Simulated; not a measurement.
**Band extrema and thermoelectric coefficients of AlN (6H polytype, cell built by hand)**

How do electrons and holes move in AlN (6H polytype, cell built by hand)? Find the band edges, their curvature and the transport coefficients against doping.

Method: DFT r2SCAN, scalar-relativistic, plane waves, PAW; PAW set soft_1.

### Step 1. Set-up

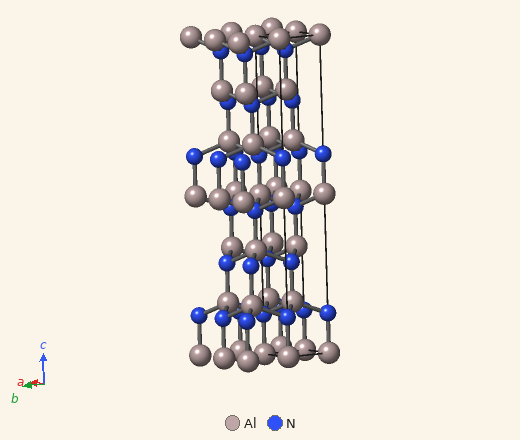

The starting structure, seen from a free direction (aluminium light grey, nitrogen blue). 2×2×1 cells are drawn. Bonds to atoms that aren't drawn are left out. Some periodic images of atoms are drawn too.

Coordinates:

```xyz
12
Lattice="3.1120 0.0000 0.0000 -1.5560 2.6951 0.0000 0.0000 0.0000 15.2456" Properties=species:S:1:pos:R:3 pbc="T T T"
Al    0.0000    0.0000    0.0000
Al    0.0000    1.7967    2.5409
Al    1.5560    0.8984    5.0819
Al    0.0000    0.0000    7.6228
Al    1.5560    0.8984   10.1638
Al    0.0000    1.7967   12.7047
N     0.0000    0.0000    1.9057
N     0.0000    1.7967    4.4466
N     1.5560    0.8984    6.9876
N     0.0000    0.0000    9.5285
N     1.5560    0.8984   12.0695
N     0.0000    1.7967   14.6104
```

### Step 2. A first look on a coarse mesh

A coarse mesh with broad smearing shows cheaply whether there is a gap and how far the cell is from rest. The later settings follow from it.

The input, input.yaml:

```yaml
crystal:
  lattice:
    - [3.112, 0.0, 0.0]
    - [-1.556, 2.695071, 0.0]
    - [0.0, 0.0, 15.245624]
  atoms:
    - { symbol: Al, position: [0.0, 0.0, 0.0] }
    - { symbol: Al, position: [0.333333, 0.666667, 0.166667] }
    - { symbol: Al, position: [0.666667, 0.333333, 0.333333] }
    - { symbol: Al, position: [0.0, 0.0, 0.5] }
    - { symbol: Al, position: [0.666667, 0.333333, 0.666667] }
    - { symbol: Al, position: [0.333333, 0.666667, 0.833333] }
    - { symbol: "N", position: [0.0, 0.0, 0.125] }
    - { symbol: "N", position: [0.333333, 0.666667, 0.291667] }
    - { symbol: "N", position: [0.666667, 0.333333, 0.458333] }
    - { symbol: "N", position: [0.0, 0.0, 0.625] }
    - { symbol: "N", position: [0.666667, 0.333333, 0.791667] }
    - { symbol: "N", position: [0.333333, 0.666667, 0.958333] }
kpoints:
  mp_grid: { grid: [6, 6, 2] }
hamiltonian:
  xc: r2scan
  pseudopotentials: { kind: paw, paw: { folder: soft_1 } }
scf:
  occupations: { method: gaussian, width: 0.1 }
output:
  forces: true
  stress: true
  eigenvalues: true
basis:
  ecutwfc: 600.0
```

Command:

```console
$ dft run input.yaml --threads 4 --pin off --max-ram 10240MiB --backend cpu --events-out ev --progress --plain --runs-dir out
```

Numbers of over 12 decimals in the logs are rounded to 6 here.

Output:

```text
Warning: the atoms were moved onto the symmetric positions of the space group found under crystal.symmetry.tolerance 1.0e-5 (fractional; no operation is sought that the atoms, as they stand in a round, miss by more than twice it, and no atom is moved by as much as it), and the run uses the moved positions. Before a round's move an operation carried an atom to 3.11e-6 Å from where it should land, the largest such dist [...]
Engine: dft, aarch64-unknown-linux-gnu
Pseudopotentials: kind: paw
Pseudopotential: Al, paw, valence charge 3, recommended cutoff 500 eV (meta_gga), soft_1/Al.paw
Pseudopotential: N, paw, valence charge 5, recommended cutoff 500 eV (meta_gga), soft_1/N.paw
Functional definition: r2SCAN
  parameter k0 = 0.174
  parameter k1 = 0.065
  parameter a1 = 4.9479
  exchange = r2scan_x(k0 = k0, k1 = k1, a1 = a1)
  correlation = r2scan_c
Crystal: 12 atoms, lattice volume = 127.866 Å³
Basis set: ecut = 600 eV, 4261 PW (Γ), exchange–correlation on 100×100×500 points (64 copies of the dense FFT grid, shifted against one another)
Bands: 36, of which v1, the nominal top of the filled ones, is band 24 counted from 1 (23 counted from 0)
Symmetry: 12 space group operations
Space group: P63mc (ITA 186), of the structure as read, at distance tolerance 5.0e-5 Å
k-points: 14 of 72
Non-local potential: Al, projectors of the file, l = 0: 2, l = 1: 2, l = 2: 1
Non-local potential: N, projectors of the file, l = 0: 2, l = 1: 2, l = 2: 1
PAW form: soft (Blöchl's): semilocal exchange-correlation on the pseudo side does not see the compensation charge
PAW frozen core: Al, regenerated for the run's functional (the file was generated under x = pbe(κ = 0.804, μ = 0.219515), c = pbe(β = 0.066725))
PAW frozen core: N, regenerated for the run's functional (the file was generated under x = pbe(κ = 0.804, μ = 0.219515), c = pbe(β = 0.066725))
PAW one-centre angular grid: Al, 302 points (default); XC on 160 Gauss nodes
PAW one-centre angular grid: N, 302 points (default); XC on 160 Gauss nodes
Initial density: superposition of atomic densities (chi_scale 0.1, normalization cell, long waves kept (reshape's long-wave potential 0.00 eV rms))
Initial wavefunctions: pseudopotential atomic-orbital guess
Functional: x = r2scan, c = r2scan; τ floored in thin density (d = 2e-4 eV/Å³)
SCF iter   1: F=—  HF=-5576.638399 eV  |F-HF|=—  |Δ(HF+E_count)|=         —  Δρ=1.31e-1  dr2=2.74e1  dr2_τ=3.11e0  ethr=3.10e-3  ⟨swp⟩=7.5  Hψ=2557  notcnv=0  defer=7
preconditioner: auto → none  [insulator: Δε(μ)=5.478 eV  Ē_g=15.069 eV  σ=0.100 eV  W_gap=1.00  n_scr=10 (ndim 8)  ℏωp=22.8 eV  f_vac=0.000  D(μ)=0.00/eV (n_scr^D=0)  ε∞_Penn≈3.3]
SCF iter   2: F=—  HF=-5570.869829 eV  |F-HF|=—  |Δ(HF+E_count)|=    5.77e0  Δρ=6.51e-2  dr2=2.75e0  dr2_τ=1.22e0  ethr=3.10e-3  ⟨swp⟩=3.3  Hψ=1296  notcnv=0  defer=87
SCF iter   3: F=—  HF=-5570.655136 eV  |F-HF|=—  |Δ(HF+E_count)|=   2.15e-1  Δρ=2.37e-2  dr2=3.87e-1  dr2_τ=2.15e-2  ethr=3.10e-3  ⟨swp⟩=2.1  Hψ=898  notcnv=0  defer=42
automatic band count: iteration 3 solves 32 bands in place of 36: the levels show a gap, and the empty bands left out lie too high to hold charge; the band table lists the bands solved (type scf.n_extra_bands for more)
SCF iter   4: F=—  HF=-5570.680626 eV  |F-HF|=—  |Δ(HF+E_count)|=   2.55e-2  Δρ=1.66e-3  dr2=3.90e-3  dr2_τ=1.62e-4  ethr=8.06e-4  ⟨swp⟩=3.0  Hψ=794  notcnv=0  defer=14
automatic band count: iteration 4 solves 30 bands in place of 32: the levels show a gap, and the empty bands left out lie too high to hold charge; the band table lists the bands solved (type scf.n_extra_bands for more)
SCF iter   5: F=—  HF=-5570.680054 eV  |F-HF|=—  |Δ(HF+E_count)|=   5.72e-4  Δρ=6.52e-4  dr2=6.92e-4  dr2_τ=1.30e-5  ethr=8.12e-6  ⟨swp⟩=2.1  Hψ=650  notcnv=0  defer=14
SCF iter   6: F=—  HF=-5570.679875 eV  |F-HF|=—  |Δ(HF+E_count)|=   1.79e-4  Δρ=2.20e-4  dr2=6.06e-5  dr2_τ=4.03e-6  ethr=1.44e-6  ⟨swp⟩=2.0  Hψ=628  notcnv=0  defer=14
SCF iter   7: F=—  HF=-5570.679844 eV  |F-HF|=—  |Δ(HF+E_count)|=   3.11e-5  Δρ=1.10e-4  dr2=1.58e-5  dr2_τ=2.25e-6  ethr=1.26e-7  ⟨swp⟩=2.0  Hψ=676  notcnv=0  defer=14
SCF iter   8: F=—  HF=-5570.679840 eV  |F-HF|=—  |Δ(HF+E_count)|=   3.77e-6  Δρ=1.25e-5  dr2=1.12e-7  dr2_τ=1.01e-8  ethr=3.30e-8  ⟨swp⟩=2.0  Hψ=659  notcnv=0  defer=14
SCF iter   9: F=-5570.679840 eV  HF=-5570.679840 eV  |F-HF|=4.34e-9  |Δ(HF+E_count)|=   7.78e-8  Δρ=3.18e-6  dr2=1.33e-8  dr2_τ=3.38e-10  ethr=2.08e-10  ⟨swp⟩=9.1  Hψ=1854  notcnv=0
SCF 1 converged in 9 iterations: F = -5570.679840 eV  dr2 = 1.33e-8
  greatest PAW one-centre occupation: 0.796 electrons in one spin orbital (limit 2), on the N atom at site 8 (counted from 0), in its partial waves of l = 0
SCF converged after 9 iterations
Free energy (F): -5570.679840 eV
Harris-Foulkes:  -5570.679840 eV  (|F-HF|=4.34e-9)
Internal energy: -5570.679840 eV  (E = F + TS)
E sigma→0 (E₀):  -5570.679840 eV
Fermi energy:    8.700780 eV
--- Per-component energies (eV) ---
  E_band       = 59.432119
  E_kinetic    = 940.648907
  E_local      = -1273.804956  (includes V_loc(G=0)·N_el)
  E_nonlocal   = 260.341497
  E_hartree    = 472.935777
  E_xc         = -575.910813
  E_vxc        = -704.831417  (∫ρ·V_xc dr)
  E_paw        = -3628.869790  (= ΣΔE_a)
  E_vpaw       = -146.480645  (= ΣTr[D̂ρ^β])
  E_aug_tail   = 0.000097  (compensation charges beyond the density's cutoff)
  E_vtau       = 37.690095  (kinetic-family band-sum trace: ∫τ·v_τ [+ j·A + Jᵃ·Aᵃ] dr)
  E_ewald      = -1765.482520
  E_core_change = -0.538037  (= ΣΔE_core)
  E_smearing   = -0.000000  (= −TS)
  E_closure    = 0.000000  (closes the sum)
  Σ components = -5570.679840   (vs F -5570.679840, Δ=0.00e0)
--- Forces (eV/Å), atoms counted from 1 ---
  atom   1  Al    -0.00000000    -0.00000000     0.07957513
  atom   2  Al    -0.00000000     0.00000000    -0.23864253
  atom   3  Al     0.00000000     0.00000000    -0.06677210
  atom   4  Al    -0.00000000     0.00000000     0.07957513
  atom   5  Al    -0.00000000    -0.00000000    -0.23864253
  atom   6  Al     0.00000000    -0.00000000    -0.06677210
  atom   7  N      0.00000000     0.00000000     0.08029223
  atom   8  N     -0.00000000    -0.00000000     0.07117956
  atom   9  N     -0.00000000    -0.00000000     0.07436404
  atom  10  N      0.00000000    -0.00000000     0.08029223
  atom  11  N     -0.00000000     0.00000000     0.07117956
  atom  12  N     -0.00000000     0.00000000     0.07436404
  max |Σ_I F_I| component: 7.35e-6 eV/Å
--- Stress (GPa, compression-positive) ---
       -4.091206       0.000000       0.000000
       -0.000000      -4.091206       0.000000
        0.000000       0.000000      -5.240744
  P = ⅓ Tr σ = -4.4744 GPa (-44.744 kbar)
--- Band table (eV; the first three rows and the last of 14) ---
  k-point 0: bands = [... 20 lower, 6.3873, 6.4767, 6.4922, 6.4922, 11.1598, 12.5581, 12.7094, 13.9713, ... 2 higher]
  k-point 1: bands = [... 20 lower, 6.4560, 6.4560, 6.4560, 6.4560, 11.6513, 11.6513, 13.5262, 13.5262, ... 2 higher]
  k-point 2: bands = [... 20 lower, 6.1353, 6.2090, 6.3553, 6.4105, 12.5042, 13.2268, 13.3414, 14.2446, ... 2 higher]
  k-point 13: bands = [... 20 lower, 5.1608, 5.1608, 5.3976, 5.3976, 12.9061, 12.9061, 13.3433, 13.3433, ... 2 higher]
```

Run time: 4.7 s. Hardware: 4 threads of Arm Neoverse V2, shared host; peak memory 0.66 GiB; 17 s of CPU time.

Reading the cycles: dr2 is the Hartree energy of the density residual (eV), the measure of convergence; HF is the Harris–Foulkes estimate of the energy, which meets the free energy F at convergence.

A gap read on the k-mesh alone can miss the band edges.

Numbers from this step:

| Quantity | Value |
| --- | --- |
| free energy | -5570.6798 eV |
| pressure | -4.474 GPa |
| energy per atom | -464.2233 eV |
| volume per atom | 10.66 Å³/atom |
| VBM k | 0, 0, 0 |
| CBM k | 0, -0.5, 0 |
| gap on the ground-state mesh | 4.418 eV |
| direct gap on the ground-state mesh | 4.668 eV |

Force by atom:

```
atom  x (eV/Å)  y (eV/Å)  z (eV/Å)   size
 Al1     0.000     0.000     0.080  0.080
 Al2     0.000     0.000    -0.239  0.239
 Al3     0.000     0.000    -0.067  0.067
 Al4     0.000     0.000     0.080  0.080
 Al5     0.000     0.000    -0.239  0.239
 Al6     0.000     0.000    -0.067  0.067
  N7     0.000     0.000     0.080  0.080
  N8     0.000     0.000     0.071  0.071
  N9     0.000     0.000     0.074  0.074
 N10     0.000     0.000     0.080  0.080
 N11     0.000     0.000     0.071  0.071
 N12     0.000     0.000     0.074  0.074
```

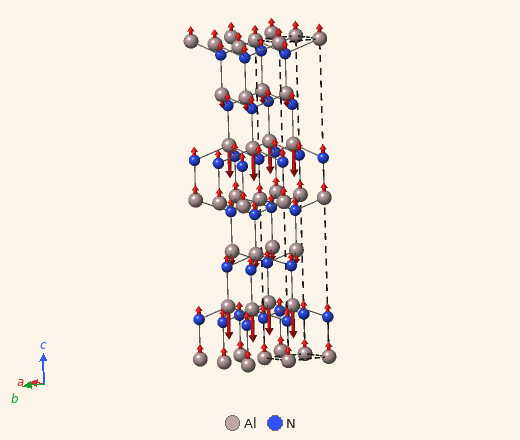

Force as arrows, the longest 0.239 eV/Å. Bonds to atoms that aren't drawn are left out. 2×2×1 cells are drawn. Some periodic images of atoms are drawn too.

The cell starts stretched (-4.5 GPa), and the mesh shows a gap of 4.42 eV.

(Continued in part 2 of 4.)

[Launcher and loader lines and one remark on files are left out of these logs.]

[Logs are printed without paths, hosts, clocks, repeated set-up lines and the standing remarks that a program may print on its own settings, such as how far it seeks lower states.]

[Hosts, paths, dates, database ids (printed as entryN), source tags and the programs' standing remarks are cut or masked in the printed files.]
